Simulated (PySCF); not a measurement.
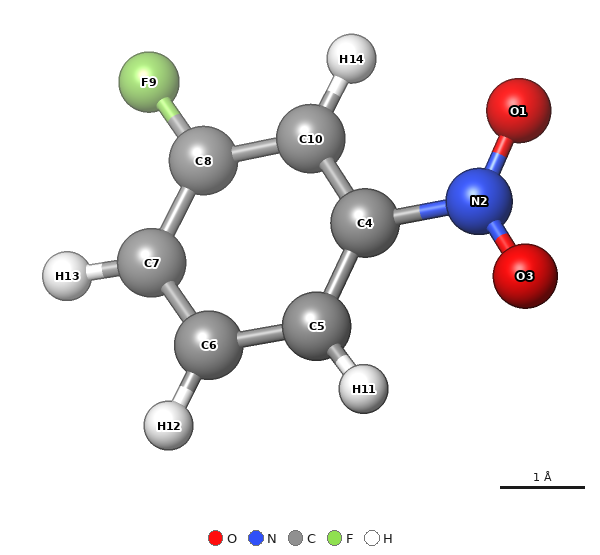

**Figure 1.** The structure as given in the input (ball-and-stick view, seen at a tilt; atoms are numbered from 1 in the order of the input).

## C6H4FNO2: a changed input and its effect

System: C6H4FNO2, SMILES O=[N+]([O-])c1cccc(F)c1.
Method of the first run: GIAO PBE0/pcSseg-1 NMR shielding, non-relativistic, IEF-PCM cyclohexane (PySCF 2.14.0).

The geometry comes from this level: PBE0-D3(BJ)/def2-SVP. Text and figures count atoms from 1; the logs count them from 0 in places.

Input, the first run:
```
{"job": {"kind": "nmr", "xc": "PBE0", "basis": "pcSseg-1", "solvent": "cyclohexane", "pop": false}, "charge": 0, "multiplicity": 1}
O      2.656453     1.475501     0.021019
N      2.290392     0.333115    -0.135982
O      3.016993    -0.622734    -0.284249
C      0.839189     0.084871    -0.151201
C      0.382038    -1.216772    -0.322392
C     -0.993645    -1.433199    -0.336078
C     -1.881696    -0.370385    -0.182495
C     -1.378685     0.916745    -0.013701
F     -2.225280     1.928578     0.131873
C     -0.014626     1.170598     0.006256
H      1.102995    -2.024846    -0.440698
H     -1.381491    -2.445129    -0.469055
H     -2.962682    -0.520392    -0.191383
H      0.380770     2.177032     0.138888
```

The first line tells a small driver script what to run in PySCF; the rest is the geometry in Å.

Launched with:
```bash
OMP_NUM_THREADS=1 python <driver script> task.json out
```

Hardware: 1 CPU thread, shared host.

Output (the first run):
```
coarse grid: 13320 points
cycle   1  E = -535.0170517968  dE =  2.288e+00  |g| = 1.206e+00  |ddm| = 3.954e+00
cycle   2  E = -534.4919109121  dE =  5.251e-01  |g| = 2.181e+00  |ddm| = 2.182e+00
cycle   3  E = -535.2720713621  dE = -7.802e-01  |g| = 1.321e-01  |ddm| = 1.450e+00
cycle   4  E = -535.2730136954  dE = -9.423e-04  |g| = 1.111e-01  |ddm| = 1.917e-01
cycle   5  E = -535.2759210194  dE = -2.907e-03  |g| = 2.473e-02  |ddm| = 1.052e-01
cycle   6  E = -535.2760327535  dE = -1.117e-04  |g| = 1.147e-02  |ddm| = 2.473e-02
cycle   7  E = -535.2760544845  dE = -2.173e-05  |g| = 3.829e-03  |ddm| = 1.031e-02
cycle   8  E = -535.2760573644  dE = -2.880e-06  |g| = 9.226e-04  |ddm| = 3.453e-03
final grid: 133752 points
cycle   9  E = -535.3601908685  dE = -2.040e-05  |g| = 1.317e-02  |ddm| = 5.082e-02
cycle  10  E = -535.3601374089  dE =  5.346e-05  |g| = 2.206e-02  |ddm| = 2.696e-02
cycle  11  E = -535.3602224836  dE = -8.507e-05  |g| = 2.082e-03  |ddm| = 1.645e-02
cycle  12  E = -535.3602233437  dE = -8.600e-07  |g| = 6.871e-04  |ddm| = 1.987e-03
cycle  13  E = -535.3602234181  dE = -7.441e-08  |g| = 2.865e-04  |ddm| = 6.730e-04
cycle  14  E = -535.3602234329  dE = -1.481e-08  |g| = 8.053e-05  |ddm| = 2.592e-04
cycle  15  E = -535.3602234342  dE = -1.277e-09  |g| = 2.165e-05  |ddm| = 7.886e-05
cycle  16  E = -535.3602234343  dE = -9.777e-11  |g| = 4.998e-06  |ddm| = 2.218e-05
converged SCF energy = -535.3602234343

GIAO shielding tensors (ppm)
atom      isotropic    diamagn.    paramagn.     s11        s22        s33       span
  0 O     -275.120     398.443    -673.563   -617.101   -417.959    209.699    826.800
  1 N     -127.890     311.071    -438.961   -270.323   -167.224     53.876    324.198
  2 O     -277.068     398.112    -675.180   -620.289   -420.229    209.313    829.602
  3 C       30.380     256.870    -226.490    -46.804     34.568    103.377    150.181
  4 C       59.203     252.959    -193.756    -31.976     29.124    180.462    212.438
  5 C       48.153     255.518    -207.365    -56.131     24.736    175.853    231.984
  6 C       55.776     256.335    -200.560    -34.481     35.279    166.528    201.009
  7 C       14.420     253.405    -238.985    -70.834     28.602     85.492    156.326
  8 F      286.571     476.902    -190.331    207.527    282.531    369.656    162.130
  9 C       67.213     254.070    -186.857     -4.592     36.508    169.724    174.316
 10 H       22.858      29.965      -7.107     18.901     23.776     25.897      6.996
 11 H       23.488      29.366      -5.877     19.934     24.425     26.106      6.173
 12 H       23.605      28.668      -5.063     20.270     23.804     26.742      6.472
 13 H       22.999      29.411      -6.412     18.682     23.625     26.690      8.007
```

For the second run the input was changed thus:
```diff
-"solvent": "cyclohexane"
-"pop": false
+"solvent": "chloroform"
+"pop": true
```

Predict how the results change.

The total energy of the second run is 1.9 kcal/mol lower: the change of the electrostatic solvation energy at this fixed geometry, without cavity or dispersion terms. The HOMO goes from −7.93 to −7.85 eV. The dipole moment goes from 4.34 to 4.68 D. Of all shieldings, the largest change is that of O1, by +7.2 ppm. The number of SCF iterations is the same.

Output (the second run):
```
coarse grid: 13320 points
cycle   1  E = -535.0237614579  dE =  2.282e+00  |g| = 1.198e+00  |ddm| = 3.953e+00
cycle   2  E = -534.5221985159  dE =  5.016e-01  |g| = 2.143e+00  |ddm| = 2.095e+00
cycle   3  E = -535.2757023368  dE = -7.535e-01  |g| = 1.222e-01  |ddm| = 1.377e+00
cycle   4  E = -535.2765947108  dE = -8.924e-04  |g| = 1.005e-01  |ddm| = 1.685e-01
cycle   5  E = -535.2789355766  dE = -2.341e-03  |g| = 2.001e-02  |ddm| = 9.105e-02
cycle   6  E = -535.2790139224  dE = -7.835e-05  |g| = 8.439e-03  |ddm| = 1.949e-02
cycle   7  E = -535.2790251061  dE = -1.118e-05  |g| = 3.566e-03  |ddm| = 7.984e-03
cycle   8  E = -535.2790274383  dE = -2.332e-06  |g| = 8.409e-04  |ddm| = 3.105e-03
final grid: 133752 points
cycle   9  E = -535.3631508343  dE = -2.111e-05  |g| = 1.301e-02  |ddm| = 5.106e-02
cycle  10  E = -535.3631006935  dE =  5.014e-05  |g| = 2.159e-02  |ddm| = 2.592e-02
cycle  11  E = -535.3631817191  dE = -8.103e-05  |g| = 2.049e-03  |ddm| = 1.567e-02
cycle  12  E = -535.3631825629  dE = -8.438e-07  |g| = 6.382e-04  |ddm| = 1.904e-03
cycle  13  E = -535.3631826254  dE = -6.248e-08  |g| = 2.689e-04  |ddm| = 6.251e-04
cycle  14  E = -535.3631826383  dE = -1.291e-08  |g| = 7.397e-05  |ddm| = 2.351e-04
cycle  15  E = -535.3631826393  dE = -1.027e-09  |g| = 2.041e-05  |ddm| = 7.125e-05
cycle  16  E = -535.3631826394  dE = -8.322e-11  |g| = 4.473e-06  |ddm| = 2.046e-05
converged SCF energy = -535.3631826394

GIAO shielding tensors (ppm)
atom      isotropic    diamagn.    paramagn.     s11        s22        s33       span
  0 O     -267.924     398.779    -666.703   -603.920   -410.437    210.586    814.505
  1 N     -129.468     311.082    -440.550   -268.791   -173.990     54.377    323.168
  2 O     -269.941     398.437    -668.378   -607.223   -412.862    210.262    817.486
  3 C       30.328     257.195    -226.866    -45.613     33.735    102.863    148.476
  4 C       58.871     252.901    -194.030    -32.278     28.283    180.608    212.886
  5 C       47.546     255.290    -207.745    -56.437     22.695    176.380    232.817
  6 C       54.832     256.225    -201.393    -35.409     32.949    166.956    202.365
  7 C       14.513     253.512    -238.999    -70.740     29.165     85.115    155.855
  8 F      288.476     477.057    -188.581    210.366    284.646    370.414    160.047
  9 C       67.270     254.090    -186.819     -4.337     36.193    169.955    174.292
 10 H       22.800      29.939      -7.139     18.830     23.726     25.844      7.014
 11 H       23.360      29.214      -5.854     19.771     24.340     25.968      6.197
 12 H       23.464      28.514      -5.050     20.099     23.676     26.619      6.520
 13 H       22.961      29.369      -6.408     18.614     23.605     26.664      8.050
```

The two runs side by side:

| quantity | the first run | the second run |
| --- | --- | --- |
| outcome | converged | converged |
| total energy (hartree) | −535.360223 | −535.363183 |
| HOMO (eV) | −7.93 | −7.85 |
| LUMO (eV) | −2.68 | −2.68 |
| dipole moment (D) | 4.34 | 4.68 |
| shielding of O1 (ppm) | −275.1 | −267.9 |
| shielding of N2 (ppm) | −127.9 | −129.5 |
| shielding of O3 (ppm) | −277.1 | −269.9 |
| shielding of C5 (ppm) | 59.2 | 58.9 |
| shielding of C6 (ppm) | 48.2 | 47.5 |
| shielding of C7 (ppm) | 55.8 | 54.8 |
| shielding of F9 (ppm) | 286.6 | 288.5 |
| SCF iterations | 16 | 16 |
| basis functions | 190 | 190 |
| wall time (shared host) | 67 s | 79 s |

Hardware used for the timed runs behind this: one thread of Intel Xeon Platinum 8259CL. The machines were shared with other jobs.
